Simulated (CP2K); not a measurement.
**PBE/TZV2P-MOLOPT-PBE-GTH (core potential) run of C3H7N (azetidine)**

Aim: the energy change on altering one bond length of C3H7N (azetidine) at PBE/TZV2P-MOLOPT-PBE-GTH (core potential), from 2 runs. 

The calculation is run with CP2K 2026.2.

**1. Starting point**

The species is C3H7N (11 atoms), meant as a singlet with charge 0. As SMILES, `C1CNC1`. The shape is that of a PBE0-D4/def2-TZVP optimisation.

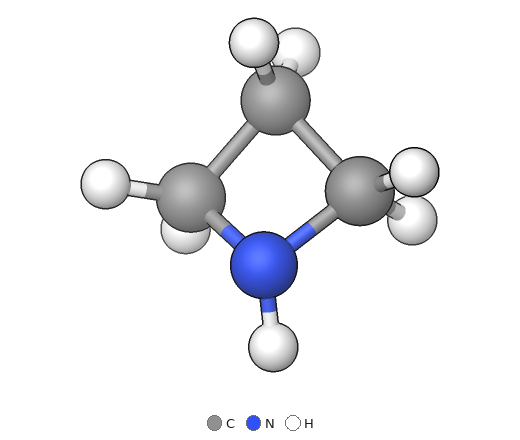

Viewed from a chosen angle; carbon grey, nitrogen blue, hydrogen white.

**2. A single-point energy at PBE/TZV2P-MOLOPT-PBE-GTH (core potential)**

Input file molecule.xyz:

```xyz
11

C     -0.695400     0.475810    -0.497970
C     -0.594330    -0.329730     0.806540
N      0.647910    -0.931170     0.296130
C      0.802540     0.175340    -0.661540
H     -1.300640    -0.032390    -1.248690
H     -0.999030     1.519150    -0.427920
H     -0.450250     0.325550     1.676690
H     -1.391130    -1.043390     1.031510
H      1.395250    -1.041810     0.969150
H      1.423960     1.003210    -0.293070
H      1.161100    -0.120580    -1.650830
```

Input file gas.inp:

```
&GLOBAL
  PROJECT gas
  RUN_TYPE ENERGY
  PRINT_LEVEL MEDIUM
&END

&FORCE_EVAL
  METHOD QUICKSTEP
  &DFT
    BASIS_SET_FILE_NAME BASIS_MOLOPT_UZH
    POTENTIAL_FILE_NAME POTENTIAL_UZH
    CHARGE 0
    MULTIPLICITY 1
    ! Quickstep
    &QS
      METHOD GPW
      EPS_DEFAULT 1.0E-10
    &END
    &MGRID
      CUTOFF 400
      REL_CUTOFF 50
      NGRIDS 4
    &END
    &POISSON
      PERIODIC NONE
      POISSON_SOLVER MULTIPOLE
    &END
    ! self-consistent field
    &SCF
      SCF_GUESS ATOMIC
      EPS_SCF 1.0E-06
      MAX_SCF 150
      ADDED_MOS 3
      &DIAGONALIZATION
        ALGORITHM STANDARD
      &END
      &MIXING
        METHOD BROYDEN_MIXING
        ALPHA 0.3
        NBUFFER 8
      &END
    &END
    &XC
      &XC_FUNCTIONAL PBE
      &END
    &END
    &PRINT
      &MOMENTS
        PERIODIC F
        REFERENCE COM
        MAX_MOMENT 1
      &END
      &MO ON
        ENERGIES T
        OCCUPATION_NUMBERS T
        NDIGITS 6
        &EACH
          QS_SCF 0
        &END
        ADD_LAST NUMERIC
      &END
      &HIRSHFELD OFF
      &END
    &END
  &END
  ! structure
  &SUBSYS
    &CELL
      ABC [angstrom] 9.8 9.6 10.3
      PERIODIC NONE
    &END
    &TOPOLOGY
      COORD_FILE_NAME molecule.xyz
      COORD_FILE_FORMAT XYZ
      &CENTER_COORDINATES
      &END
    &END
    &KIND C
      BASIS_SET TZV2P-MOLOPT-PBE-GTH-q4
      POTENTIAL GTH-PBE-q4
    &END
    &KIND N
      BASIS_SET TZV2P-MOLOPT-PBE-GTH-q5
      POTENTIAL GTH-PBE-q5
    &END
    &KIND H
      BASIS_SET TZV2P-MOLOPT-PBE-GTH-q1
      POTENTIAL GTH-PBE-q1
    &END
  &END
&END
```

Run with:

```console
$ OMP_NUM_THREADS=1 cp2k.psmp -i gas.inp -o gas.out
```

The program printed:

```text
CP2K| version string:                                       CP2K version 2026.2
[...]
 GLOBAL| Method name                                                        CP2K
[...]
 GLOBAL| Run type                                                         ENERGY
[...]
 DFT| Spin restricted Kohn-Sham (RKS) calculation                            RKS
 DFT| Multiplicity                                                             1
[...]
 DFT| Charge                                                                   0
[...]
 FUNCTIONAL| PBE:
 QS| Method:                                                                 GPW
[...]
 QS| Density cutoff [a.u.]:                                                200.0
[...]
 QS| Relative density cutoff [a.u.]:                                        25.0
[...]
                             - Atoms:                                         11
[...]
                             - Spherical basis functions:                    214
[...]
 Number of electrons:                                                         24
[...]
     1 NoMix/Diag. 0.30E+00    1.0     0.83259031       -30.7919946324 -3.08E+01
[...]
    22 Broy./Diag. 0.30E+00    1.2     0.00000096       -31.1330291254 -3.18E-07
  *** SCF run converged in    22 steps ***
[...]
  Overlap energy of the core charge distribution:               0.00000186978308
  Self energy of the core charge distribution:                -74.68678323767385
  Core Hamiltonian energy:                                     23.52249476512316
  Hartree energy:                                              30.36922803787543
  Exchange-correlation energy:                                -10.33797056054526
  Total energy:                                               -31.13302912543744
[...]
                     Mulliken Population Analysis
 #  Atom  Element  Kind  Atomic population                           Net charge
       1     C        1          3.757876                              0.242124
       2     C        1          3.635528                              0.364472
       3     N        2          5.440796                             -0.440796
       4     C        1          3.635408                              0.364592
       5     H        3          1.085314                             -0.085314
       6     H        3          1.081459                             -0.081459
       7     H        3          1.096653                             -0.096653
       8     H        3          1.051545                             -0.051545
       9     H        3          1.067399                             -0.067399
      10     H        3          1.096552                             -0.096552
      11     H        3          1.051471                             -0.051471
 # Total charge                             24.000000                 -0.000000
[...]
  Dipole moment [Debye]
    X=  0.1705397E+00 Y=  0.1094910E+01 Z=  0.5323452E+00  Total=      1.2293510
 ENERGY| Total FORCE_EVAL ( QS ) energy [hartree]            -31.133029125437439
[...]
```

It took 28 s on 1 thread of Arm Neoverse V2, shared host; peak memory 1.3 GiB.

**3. The distorted shape, same level**

Input file gas.inp:

```
&GLOBAL
 PROJECT gas
 RUN_TYPE ENERGY
 PRINT_LEVEL MEDIUM
&END GLOBAL

&FORCE_EVAL
 METHOD QUICKSTEP
 &DFT
  BASIS_SET_FILE_NAME BASIS_MOLOPT_UZH
  POTENTIAL_FILE_NAME POTENTIAL_UZH
  CHARGE 0
  MULTIPLICITY 1
  # Quickstep
  &QS
   METHOD GPW
   EPS_DEFAULT 1.0E-10
  &END QS
  &MGRID
   CUTOFF 400
   REL_CUTOFF 50
   NGRIDS 4
  &END MGRID
  # no periodic images
  &POISSON
   PERIODIC NONE
   POISSON_SOLVER MULTIPOLE
  &END POISSON
  &SCF
   SCF_GUESS ATOMIC
   EPS_SCF 1.0E-06
   MAX_SCF 80
   ADDED_MOS 5
   &DIAGONALIZATION
    ALGORITHM STANDARD
   &END DIAGONALIZATION
   &MIXING
    METHOD PULAY_MIXING
    ALPHA 0.3
    NBUFFER 8
   &END MIXING
  &END SCF
  # exchange and correlation
  &XC
   &XC_FUNCTIONAL PBE
   &END XC_FUNCTIONAL
  &END XC
  &PRINT
   &MOMENTS
    PERIODIC F
    REFERENCE COM
    MAX_MOMENT 1
   &END MOMENTS
   &MO ON
    ENERGIES T
    OCCUPATION_NUMBERS T
    NDIGITS 6
    &EACH
     QS_SCF 0
    &END EACH
    ADD_LAST NUMERIC
   &END MO
   &HIRSHFELD OFF
   &END HIRSHFELD
  &END PRINT
 &END DFT
 # atoms, cell and kinds
 &SUBSYS
  # box in angstrom
  &CELL
   ABC [angstrom] 9.9 9.7 10.3
   PERIODIC NONE
  &END CELL
  &COORD
   C     -0.575906     0.582836    -0.531708
   C     -0.474836    -0.222704     0.772802
   N      0.767404    -0.824144     0.262392
   C      0.922034     0.282366    -0.695278
   H     -1.181146     0.074636    -1.282428
   H     -0.879536     1.626176    -0.461658
   H     -0.330756     0.432576     1.642952
   H     -1.391130    -1.043390     1.031510
   H      1.514744    -0.934784     0.935412
   H      1.543454     1.110236    -0.326808
   H      1.280594    -0.013554    -1.684568
  &END COORD
  &TOPOLOGY
   &CENTER_COORDINATES
   &END CENTER_COORDINATES
  &END TOPOLOGY
  &KIND C
   BASIS_SET TZV2P-MOLOPT-PBE-GTH-q4
   POTENTIAL GTH-PBE-q4
  &END KIND
  &KIND N
   BASIS_SET TZV2P-MOLOPT-PBE-GTH-q5
   POTENTIAL GTH-PBE-q5
  &END KIND
  &KIND H
   BASIS_SET TZV2P-MOLOPT-PBE-GTH-q1
   POTENTIAL GTH-PBE-q1
  &END KIND
 &END SUBSYS
&END FORCE_EVAL
```

Run with:

```console
$ OMP_NUM_THREADS=1 cp2k.psmp gas.inp > gas.out
```

The program printed, shortened:

```text
CP2K| version string:                                       CP2K version 2026.2
[...]
 GLOBAL| Method name                                                        CP2K
[...]
 GLOBAL| Run type                                                         ENERGY
[...]
 DFT| Spin restricted Kohn-Sham (RKS) calculation                            RKS
 DFT| Multiplicity                                                             1
[...]
 DFT| Charge                                                                   0
[...]
 FUNCTIONAL| PBE:
 QS| Method:                                                                 GPW
[...]
 QS| Density cutoff [a.u.]:                                                200.0
[...]
 QS| Relative density cutoff [a.u.]:                                        25.0
[...]
                             - Atoms:                                         11
[...]
                             - Spherical basis functions:                    214
[...]
 Number of electrons:                                                         24
[...]
     1 NoMix/Diag. 0.30E+00    1.0     0.83156793       -30.7741756220 -3.08E+01
[...]
    20 Pulay/Diag. 0.30E+00    1.2     0.00000058       -31.1228183132  2.19E-07
  *** SCF run converged in    20 steps ***
[...]
  Overlap energy of the core charge distribution:               0.00000157643123
  Self energy of the core charge distribution:                -74.68678323767385
  Core Hamiltonian energy:                                     23.37667600262530
  Hartree energy:                                              30.47491475404935
  Exchange-correlation energy:                                -10.28762740862123
  Total energy:                                               -31.12281831318921
[...]
                     Mulliken Population Analysis
 #  Atom  Element  Kind  Atomic population                           Net charge
       1     C        1          3.771418                              0.228582
       2     C        1          3.605137                              0.394863
       3     N        2          5.451435                             -0.451435
       4     C        1          3.638371                              0.361629
[...]
  Dipole moment [Debye]
    X=  0.3461125E+00 Y=  0.1192632E+01 Z=  0.4310671E+00  Total=      1.3145276
 ENERGY| Total FORCE_EVAL ( QS ) energy [hartree]            -31.122818313189210
[...]
```

It took 26 s on 1 thread of Arm Neoverse V2, shared host; peak memory 1.2 GiB.

**4. Outcome**

At PBE/TZV2P-MOLOPT-PBE-GTH (core potential):

| quantity | value |
| --- | --- |
| first shape: total energy | -31.13303 Eh |
| first shape: dipole moment | 1.23 D |
| first shape: HOMO energy | -5.00 eV |
| first shape: LUMO energy | 0.85 eV |
| first shape: HOMO–LUMO gap | 5.86 eV |
| distorted shape: total energy | -31.12282 Eh |
| distorted shape: dipole moment | 1.31 D |
| distorted shape: HOMO energy | -5.05 eV |
| distorted shape: LUMO energy | 0.81 eV |
| distorted shape: HOMO–LUMO gap | 5.86 eV |
| energy change with the C2–H8 bond stretched from 1.093 to 1.257 Å | 0.278 eV |

What this shows: With the C2–H8 bond stretched from 1.093 to 1.257 Å the energy rises by 0.28 eV (26.8 kJ/mol). The first shape isn't relaxed at this level, so the change isn't measured from a minimum.
